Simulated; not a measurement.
A series of calculations on C$_{2}$H$_{3}$NS

## 1. Relaxation

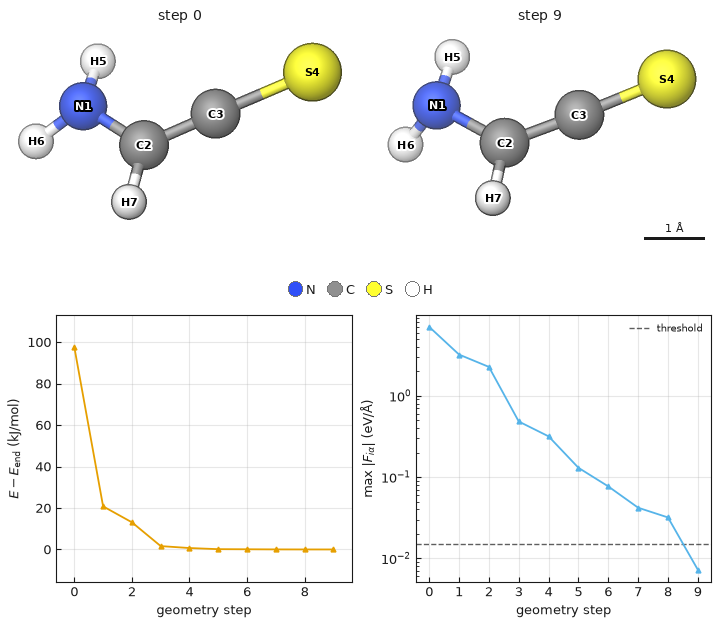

First and last geometry of a relaxation of C2H3NS, with the history of the run. The picture is a ball-and-stick view, seen at a tilt.

The run was meant to prepare an end point of a later path (inversion) calculation, from a guessed geometry; whether the relaxed structure still is that end point isn't judged here.

Level of theory: RKS revPBE-D4/def2-SVP.

Input
```yaml
crystal:
  periodic: [false, false, false]
  atoms:
    - { symbol: "N", position_ang: [-0.0347, 1.0725, -0.166] }
    - { symbol: C, position_ang: [0.3026, -0.0682, 0.392] }
    - { symbol: C, position_ang: [0.0798, -1.2098, -0.2015] }
    - { symbol: S, position_ang: [-0.102, -2.7833, -0.9948] }
    - { symbol: H, position_ang: [-0.8255, 1.0211, -0.8864] }
    - { symbol: H, position_ang: [-0.2527, 1.883, 0.488] }
    - { symbol: H, position_ang: [0.8938, 0.0169, 1.3229] }
basis:
  gaussian: { orbitals: def2-SVP }
hamiltonian:
  xc: revpbe
  dispersion: d4
relax:
  f_tol: 0.015
  max_steps: 40
```

Run as
```bash
dft run input.yaml --threads 1 --pin off --max-ram 2048MiB --backend cpu --events-out ev --progress --plain --runs-dir out
```

What do the curves and the structures tell?

It converged. The energy falls by 97.6 kJ/mol in 9 geometry steps. Largest force component: 7 eV/Å at the start, 0.0072 eV/Å at the end. The atom that moves furthest after the best rigid fit is H6 (0.27 Å). By element the largest moves are H 0.27 Å, S 0.17 Å, N 0.11 Å, C 0.07 Å. Near-neighbour distances that change, for instance: C3–S4 1.772 → 1.583 Å, N1–C2 1.314 → 1.421 Å, N1–H5 1.071 → 1.026 Å, N1–H6 1.064 → 1.029 Å. Bond angles that change, for instance: C3–C2–H7 122.8° → 117.1°, C2–N1–H6 116.9° → 111.4°, N1–C2–C3 121.5° → 126.8°. The run took 26 s on 1 thread of Intel(R) Xeon(R) Processor @ 2.70GHz, with other jobs on the host, peak memory 0.16 GiB.

## 2. Relaxation

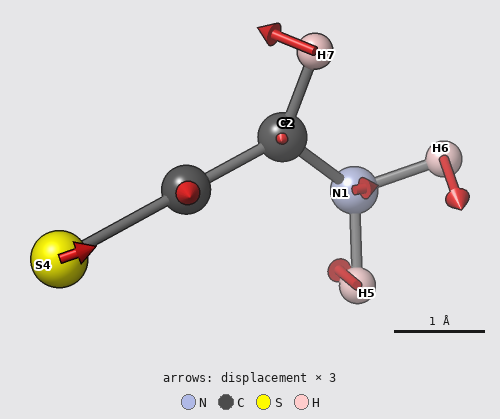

This is a relaxation of C2H3NS. The starting structure is drawn; red arrows show the displacements, 3 times their true length. The two geometries are superimposed by the best rigid fit.

Style: ball-and-stick. Shown at a tilt.

The run was meant to prepare an end point of a later path (inversion) calculation, from a guessed geometry; whether the relaxed structure still is that end point isn't judged here.

Method: RKS revPBE-D4/def2-SVP.

The input:
```yaml
crystal:
  periodic: [false, false, false]
  atoms:
    - { symbol: "N", position_ang: [-0.0347, 1.0725, -0.166] }
    - { symbol: C, position_ang: [0.3026, -0.0682, 0.392] }
    - { symbol: C, position_ang: [0.0798, -1.2098, -0.2015] }
    - { symbol: S, position_ang: [-0.102, -2.7833, -0.9948] }
    - { symbol: H, position_ang: [-0.02537, 1.08627, -1.23684] }
    - { symbol: H, position_ang: [0.47895, 1.94259, 0.16755] }
    - { symbol: H, position_ang: [0.8938, 0.0169, 1.3229] }
basis:
  gaussian: { orbitals: def2-SVP }
hamiltonian:
  xc: revpbe
  dispersion: d4
relax:
  f_tol: 0.015
  max_steps: 40
```

Launched with:
```bash
dft run input.yaml --threads 1 --pin off --max-ram 2048MiB --backend cpu --events-out ev --progress --plain --runs-dir out
```

Which element moves most?

Answer. Hydrogen: up to 0.34 Å, against 0.15 Å for sulfur.

What did the optimiser do to the structure, and how much energy did it gain?

Answer. The atom that moves furthest after the best rigid fit is H6 (0.34 Å). Largest moves by element: H 0.34 Å, S 0.15 Å, C 0.14 Å, N 0.11 Å. Some distances before and after: C3–S4 1.772 → 1.583 Å, N1–C2 1.314 → 1.422 Å, N1–H5 1.071 → 1.026 Å, N1–H6 1.064 → 1.029 Å. Bond angles that change, for instance: C3–C2–H7 122.8° → 117.1°, C2–N1–H6 116.9° → 111.3°, N1–C2–C3 121.5° → 126.8°. Among other motions, groups turn about N1–C2 by about 30°. The energy falls by 1.070 eV in 8 accepted moves (11 points after the start). Largest force component: 7 eV/Å at the start, 0.0022 eV/Å at the end. The line search rejected the trial steps at points 5, 7, 9 of the run, counted from 0. The run took 26 s on 1 thread of Intel(R) Xeon(R) Processor @ 2.70GHz, on a shared host, peak memory 0.15 GiB.

## 3. Path

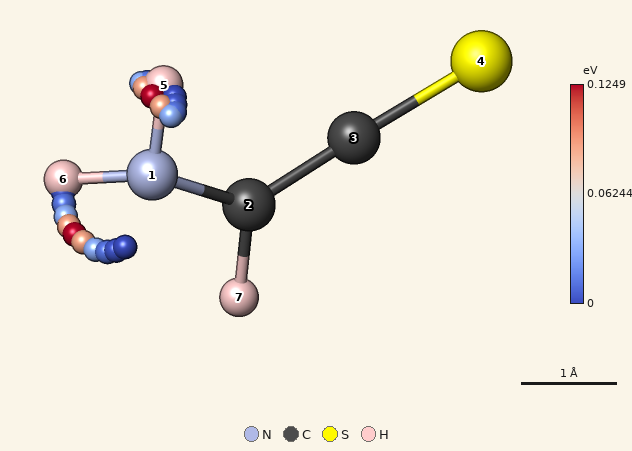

NEB run on C2H3NS. Images are numbered from 0 (start) to 10 (end). The start is drawn whole; smaller spheres mark the moving atoms (H) in the later images, joined by lines and coloured by the energy of the image relative to the start. Style: ball-and-stick. Shown at a tilt.

These are results of RKS revPBE-D4/def2-SVP, not measurements.

The input:
```yaml
crystal:
  periodic: [false, false, false]
  atoms:
    - { symbol: "N", position_ang: [-0.03308, 1.183589, -0.172043] }
    - { symbol: C, position_ang: [0.347327, -0.083209, 0.348618] }
    - { symbol: C, position_ang: [0.08768, -1.277726, -0.186973] }
    - { symbol: S, position_ang: [-0.163489, -2.683285, -0.869635] }
    - { symbol: H, position_ang: [-0.684837, 1.091602, -0.95894] }
    - { symbol: H, position_ang: [-0.484646, 1.763823, 0.547179] }
    - { symbol: H, position_ang: [0.992346, -0.062594, 1.245993] }
basis:
  gaussian: { orbitals: def2-SVP }
hamiltonian:
  xc: revpbe
  dispersion: d4
neb:
  order_check: false
  images: 9
  f_tol: 0.05
  max_iterations: 60
  initial_path: idpp
  final_atoms:
    - { symbol: "N", position_ang: [-0.44830798, 1.09966856, 0.10919466] }
    - { symbol: C, position_ang: [0.23677659, -0.10547142, 0.42391109] }
    - { symbol: C, position_ang: [0.1622178, -1.2624903, -0.23702581] }
    - { symbol: S, position_ang: [0.00674167, -2.64853356, -0.98509209] }
    - { symbol: H, position_ang: [-0.91796141, 1.04488395, -0.80121066] }
    - { symbol: H, position_ang: [0.19586696, 1.90116673, 0.08523022] }
    - { symbol: H, position_ang: [0.82596738, -0.09702396, 1.35919159] }
```

Run as
```bash
dft run input.yaml --threads 1 --pin off --max-ram 2048MiB --backend cpu --events-out ev --progress --plain --runs-dir out
```

Question: Describe the path and its energy.

Answer: The motion is an umbrella inversion at N1. No bond forms or breaks between the ends. Bond angles that change up to the highest image, for instance: H5–N1–H6 107.9° → 118.7°, C2–N1–H5 111.8° → 121.4°. The barrier is about 0.125 eV in both directions, with image 5 at the top; the ends have the same energy. The band converged in 5 iterations. The largest component of the band force went from 0.78 to 0.032 eV/Å. The climbing image converged on the top of the path. Its vibrational analysis gives one imaginary mode (560i cm⁻¹), as a transition state must have.

The run took 120 s on 1 thread of Intel(R) Xeon(R) Processor @ 2.70GHz (shared host), peak memory 0.15 GiB.
